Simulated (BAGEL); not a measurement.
**CH3Cl3Si (methyltrichlorosilane) at 6 levels**

Aim: a comparison of 6 runs (HF/3-21G, HF/def2-SVP, HF/6-31+G*, B3LYP/6-31G*, RI-MP2/pcseg-1) of CH3Cl3Si (methyltrichlorosilane). 

The results are computed with BAGEL 1.2.2.

1 further run of the same task is left out (it didn't finish).

## 1. Starting point

The species is CH3Cl3Si (8 atoms), meant as a singlet with charge 0. As SMILES, `C[Si](Cl)(Cl)Cl`. Geometry: relaxed at PBE0-D4/def2-TZVP.

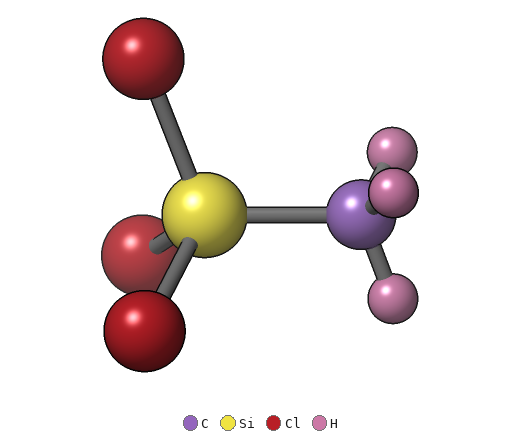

The structure, seen from a chosen angle (carbon purple, silicon yellow, chlorine red, hydrogen pink).

## 2. The energy at HF/3-21G (run 1)

input.json reads:

```json
{ "bagel": [

{
  "title": "molecule",
  "basis": "3-21g",
  "df_basis": "qzvpp-jkfit",
  "angstrom": true,
  "geometry": [
    { "atom": "C", "xyz": [   -0.728900,   -0.279600,    0.686100 ] },
    { "atom": "Si", "xyz": [    0.568900,    0.197900,   -0.528700 ] },
    { "atom": "Cl", "xyz": [    2.360400,   -0.640000,   -0.033600 ] },
    { "atom": "Cl", "xyz": [    0.065900,   -0.429500,   -2.402200 ] },
    { "atom": "Cl", "xyz": [    0.801200,    2.223000,   -0.573800 ] },
    { "atom": "H", "xyz": [   -0.844500,   -1.365200,    0.700800 ] },
    { "atom": "H", "xyz": [   -0.448300,    0.061100,    1.684800 ] },
    { "atom": "H", "xyz": [   -1.682600,    0.175200,    0.410800 ] }
  ]
},
{ "title": "hf", "df": false },
{ "title": "print", "file": "orbitals.molden", "orbitals": true }

]}
```

Launch:

```console
$ BAGEL_NUM_THREADS=1 BAGEL input.json > input.out
```

The program printed:

```text
* using 1 threads per process

  ===============================================================
  ===============================================================

  *** Geometry ***

  { "atom" : "C", "xyz" : [     -1.377421,     -0.528367,      1.296541 ] },
  { "atom" : "Si", "xyz" : [      1.075065,      0.373977,     -0.999098 ] },
  { "atom" : "Cl", "xyz" : [      4.460510,     -1.209425,     -0.063495 ] },
  { "atom" : "Cl", "xyz" : [      0.124533,     -0.811637,     -4.539500 ] },
  { "atom" : "Cl", "xyz" : [      1.514049,      4.200861,     -1.084325 ] },
  { "atom" : "H", "xyz" : [     -1.595874,     -2.579854,      1.324320 ] },
  { "atom" : "H", "xyz" : [     -0.847164,      0.115462,      3.183811 ] },
  { "atom" : "H", "xyz" : [     -3.179653,      0.331080,      0.776299 ] },

  Number of auxiliary basis functions:      641

  Since a DF basis is specified, we compute 2- and 3-index integrals:
    o Being stored without compression. Storage requirement is 0.023 GB

  Number of basis functions:       67
  Number of electrons      :       74

    * METHOD: MOLECULE                             0.49

  *** RHF ***

  === Nuclear Repulsion ===
   440.2973336455

      * DIIS with orbital gradients will be used.

  === RHF iteration (3-21g) ===
      0      -1689.99033876          0.02772007           0.30
      1      -1698.16248047          0.02308062           0.25
      2      -1698.76117572          0.00818909           0.29
      3      -1698.81820117          0.00248839           0.38
      4      -1698.82507122          0.00060234           0.38
      5      -1698.82556604          0.00012250           0.31
      6      -1698.82558610          0.00001989           0.24
      7      -1698.82558655          0.00000519           0.22
      8      -1698.82558659          0.00000113           0.22
      9      -1698.82558659          0.00000038           0.21
     10      -1698.82558659          0.00000010           0.21
     11      -1698.82558659          0.00000002           0.20
     12      -1698.82558659          0.00000001           0.20
    * SCF iteration converged.

    * Permanent dipole moment:
           (    0.929049,     0.342106,    -0.869524) a.u.

    * METHOD: HF                                   3.74

    * METHOD: PRINT                                0.01

  ===============================================================
```

It took 4.8 s on 1 thread of Intel Xeon Platinum 8375C at 2.90GHz (Ice Lake), shared host; peak memory 0.078 GiB.

## 3. A single-point energy at HF/def2-SVP (run 2)

calc.json reads:

```json
{ "bagel": [

{
  "title": "molecule",
  "basis": "svp",
  "df_basis": "qzvpp-jkfit",
  "geometry": [
    { "atom": "C", "xyz": [ -1.37742137, -0.52836742,  1.29654109 ] },
    { "atom": "Si", "xyz": [  1.07506519,  0.37397680, -0.99909820 ] },
    { "atom": "Cl", "xyz": [  4.46050954, -1.20942472, -0.06349480 ] },
    { "atom": "Cl", "xyz": [  0.12453295, -0.81163737, -4.53950010 ] },
    { "atom": "Cl", "xyz": [  1.51404857,  4.20086118, -1.08432485 ] },
    { "atom": "H", "xyz": [ -1.59587371, -2.57985411,  1.32432007 ] },
    { "atom": "H", "xyz": [ -0.84716422,  0.11546227,  3.18381057 ] },
    { "atom": "H", "xyz": [ -3.17965318,  0.33108002,  0.77629949 ] }
  ]
},
{
  "title": "hf",
  "df": false
},
{
  "title": "print",
  "file": "orbitals.molden",
  "orbitals": true
}

]}
```

Launch:

```console
$ BAGEL_NUM_THREADS=1 BAGEL calc.json > calc.out
```

The program printed:

```text
* using 1 threads per process

  ===============================================================
  ===============================================================

  *** Geometry ***

  { "atom" : "C", "xyz" : [     -1.377421,     -0.528367,      1.296541 ] },
  { "atom" : "Si", "xyz" : [      1.075065,      0.373977,     -0.999098 ] },
  { "atom" : "Cl", "xyz" : [      4.460510,     -1.209425,     -0.063495 ] },
  { "atom" : "Cl", "xyz" : [      0.124533,     -0.811637,     -4.539500 ] },
  { "atom" : "Cl", "xyz" : [      1.514049,      4.200861,     -1.084325 ] },
  { "atom" : "H", "xyz" : [     -1.595874,     -2.579854,      1.324320 ] },
  { "atom" : "H", "xyz" : [     -0.847164,      0.115462,      3.183811 ] },
  { "atom" : "H", "xyz" : [     -3.179653,      0.331080,      0.776299 ] },

  Number of auxiliary basis functions:      641

  Since a DF basis is specified, we compute 2- and 3-index integrals:
    o Being stored without compression. Storage requirement is 0.052 GB

  Number of basis functions:      101
  Number of electrons      :       74

    * METHOD: MOLECULE                             0.68

  *** RHF ***

  === Nuclear Repulsion ===
   440.2973337548

      * DIIS with orbital gradients will be used.

  === RHF iteration (svp) ===
      0      -1694.32634015          0.03682102           1.18
      1      -1704.30742933          0.04464687           1.17
      2      -1706.42607944          0.01299412           1.07
      3      -1706.64541442          0.00343791           0.95
      4      -1706.66576551          0.00111052           0.95
      5      -1706.66797882          0.00039872           0.93
      6      -1706.66817860          0.00012947           1.14
      7      -1706.66820671          0.00002437           0.91
      8      -1706.66820801          0.00000468           0.88
      9      -1706.66820805          0.00000161           0.86
     10      -1706.66820805          0.00000036           0.84
     11      -1706.66820805          0.00000008           0.84
     12      -1706.66820805          0.00000003           0.78
     13      -1706.66820805          0.00000001           0.79
    * SCF iteration converged.

    * Permanent dipole moment:
           (    0.594737,     0.219100,    -0.556603) a.u.

    * METHOD: HF                                  13.84

    * METHOD: PRINT                                0.02

  ===============================================================
```

It took 15 s on 1 thread of Intel Xeon Platinum 8375C at 2.90GHz (Ice Lake), shared host; peak memory 0.097 GiB.

Runs 3 to 5 aren't shown in full; the table further down has their settings and results.

## 4. Energy and forces at RI-MP2/pcseg-1 (density fitting with qzvpp-jkfit, cc-pv5z-ri for correlation) (run 6)

mp2.json reads:

```json
{ "bagel": [

{
  "title": "molecule",
  "basis": "pcseg-1.json",
  "df_basis": "qzvpp-jkfit",
  "angstrom": "true",
  "geometry": [
    { "atom": "C", "xyz": [      -0.728900,      -0.279600,       0.686100 ] },
    { "atom": "Si", "xyz": [       0.568900,       0.197900,      -0.528700 ] },
    { "atom": "Cl", "xyz": [       2.360400,      -0.640000,      -0.033600 ] },
    { "atom": "Cl", "xyz": [       0.065900,      -0.429500,      -2.402200 ] },
    { "atom": "Cl", "xyz": [       0.801200,       2.223000,      -0.573800 ] },
    { "atom": "H", "xyz": [      -0.844500,      -1.365200,       0.700800 ] },
    { "atom": "H", "xyz": [      -0.448300,       0.061100,       1.684800 ] },
    { "atom": "H", "xyz": [      -1.682600,       0.175200,       0.410800 ] }
  ]
},

{
  "title": "force",
  "method": [
    { "title": "mp2", "ncore": 21, "aux_basis": "cc-pv5z-ri" }
  ]
}

]}
```

The basis set pcseg-1 is read from a file made from the Basis Set Exchange's data (not shown).

Launch:

```console
$ BAGEL_NUM_THREADS=1 BAGEL mp2.json > mp2.out
```

The program printed:

```text
* using 1 threads per process

  ===============================================================
  ===============================================================

  *** Geometry ***

  { "atom" : "C", "xyz" : [     -1.377421,     -0.528367,      1.296541 ] },
  { "atom" : "Si", "xyz" : [      1.075065,      0.373977,     -0.999098 ] },
  { "atom" : "Cl", "xyz" : [      4.460510,     -1.209425,     -0.063495 ] },
  { "atom" : "Cl", "xyz" : [      0.124533,     -0.811637,     -4.539500 ] },
  { "atom" : "Cl", "xyz" : [      1.514049,      4.200861,     -1.084325 ] },
  { "atom" : "H", "xyz" : [     -1.595874,     -2.579854,      1.324320 ] },
  { "atom" : "H", "xyz" : [     -0.847164,      0.115462,      3.183811 ] },
  { "atom" : "H", "xyz" : [     -3.179653,      0.331080,      0.776299 ] },

  Number of auxiliary basis functions:      641

  Since a DF basis is specified, we compute 2- and 3-index integrals:
    o Being stored without compression. Storage requirement is 0.052 GB

  Number of basis functions:      101
  Number of electrons      :       74

    * METHOD: MOLECULE                             0.69

  The gradients will be computed analytically.

  *** RHF ***

  === Nuclear Repulsion ===
   440.2973336455

      * DIIS with orbital gradients will be used.

  === RHF iteration (pcseg-1.json) ===
      0      -1706.93663351          0.01144066           0.31
      1      -1707.05911222          0.00542107           0.27
      2      -1707.08493898          0.00096010           0.26
      3      -1707.08610082          0.00025585           0.27
      4      -1707.08616784          0.00004681           0.39
      5      -1707.08617130          0.00001303           0.41
      6      -1707.08617161          0.00000390           0.33
      7      -1707.08617164          0.00000067           0.38
      8      -1707.08617164          0.00000024           0.40
      9      -1707.08617164          0.00000008           0.38
     10      -1707.08617164          0.00000001           0.36
     11      -1707.08617164          0.00000001           0.36
    * SCF iteration converged.

    * Permanent dipole moment:
           (    0.686801,     0.252993,    -0.642770) a.u.

  === DF-MP2 calculation ===

    * freezing 21 orbitals
  Number of auxiliary basis functions:     1386

  Since a DF basis is specified, we compute 2- and 3-index integrals:
    o Being stored without compression. Storage requirement is 0.113 GB

  Number of basis functions:      101
  Number of electrons      :       74

      MP2 correlation energy:   -0.6220491404

    * Permanent dipole moment: MP2 unrelaxed
           (    0.679956,     0.250471,    -0.636363) a.u.

  === Z-vector iteration ===

      0     0.00026328339361           0.07
      1     0.00005635482310           0.07
      2     0.00001246603898           0.06
      3     0.00000381895090           0.06
      4     0.00000091521838           0.06
      5     0.00000021021708           0.06
      6     0.00000005731580           0.06
      7     0.00000001245115           0.06
      8     0.00000000252489           0.05

    * Permanent dipole moment: MP2 relaxed
           (    0.640707,     0.236016,    -0.599628) a.u.

  * Nuclear energy gradient

    o Atom   0
        x          0.0002840142
        y          0.0000820043
        z         -0.0002673924
    o Atom   1
        x          0.0007587604
        y          0.0002475419
        z         -0.0007227155
    o Atom   2
        x         -0.0048494779
        y          0.0027109067
        z         -0.0019804824
    o Atom   3
        x          0.0020411317
        y          0.0020799107
        z          0.0051301945
    o Atom   4
        x         -0.0001667460
        y         -0.0058550683
        z         -0.0003605407
    o Atom   5
        x          0.0005405256
        y          0.0009417143
        z         -0.0004464700
    o Atom   6
        x          0.0002700777
        y         -0.0000621628
        z         -0.0011078374
    o Atom   7
        x          0.0011217143
        y         -0.0001448468
        z         -0.0002447562

    * METHOD: FORCE                               34.12

  ===============================================================
```

Run time: 35 s. Hardware: 1 thread of Intel Xeon Platinum 8375C at 2.90GHz (Ice Lake), shared host; peak memory 0.65 GiB.

## 5. Overview of the runs

| run | level | integral approximation | Cartesian functions | energy (Eh) | dipole moment (D) | HOMO energy (eV) | LUMO energy (eV) | wall time |
| --- | --- | --- | --- | --- | --- | --- | --- | --- |
| 1 | HF/3-21G | none | no | -1698.825587 | 3.35 | -12.96 | 3.39 | 4.8 s |
| 2 | HF/def2-SVP | none | no | -1706.668208 | 2.14 | -12.41 | 4.54 | 15 s |
| 3 | HF/6-31+G* (density fitting with svp-jkfit, spherical functions) | svp-jkfit | no | -1707.145880 | 2.36 | -12.60 | 1.25 | 6 s |
| 4 | B3LYP/6-31G* (density fitting with qzvpp-jkfit, spherical functions) | qzvpp-jkfit | no | -1710.150286 | 2.34 | -8.86 | 0.05 | 17 s |
| 5 | B3LYP/6-31G* (density fitting with qzvpp-jkfit, Cartesian functions) | qzvpp-jkfit | yes | -1710.162324 | 2.34 | -8.86 | 0.04 | 35 s |
| 6 | RI-MP2/pcseg-1 (density fitting with qzvpp-jkfit, cc-pv5z-ri for correlation) | qzvpp-jkfit | no | -1707.708221 | 2.31 | – | – | 35 s |

## 6. What came out

```
                                                      quantity           value
                                           run 6: total energy  -1707.70822 Eh
run 6: dipole moment (of the density that the program reports)          2.31 D
           run 6: correlation energy (21 core orbitals frozen)      -622.0 mEh
                               run 6: largest force on an atom      0.303 eV/Å
```

**Reading.** The dipole moment (its size) runs from 2.14 D (HF/def2-SVP) to 3.35 D (HF/3-21G). Over runs 1, 2, 3, 4, 5 the HOMO–LUMO gap runs from 8.90 eV (B3LYP/6-31G*) to 16.96 eV (HF/def2-SVP). The two ends differ in method and basis. All runs together took 1.9 min, the longest 35 s.
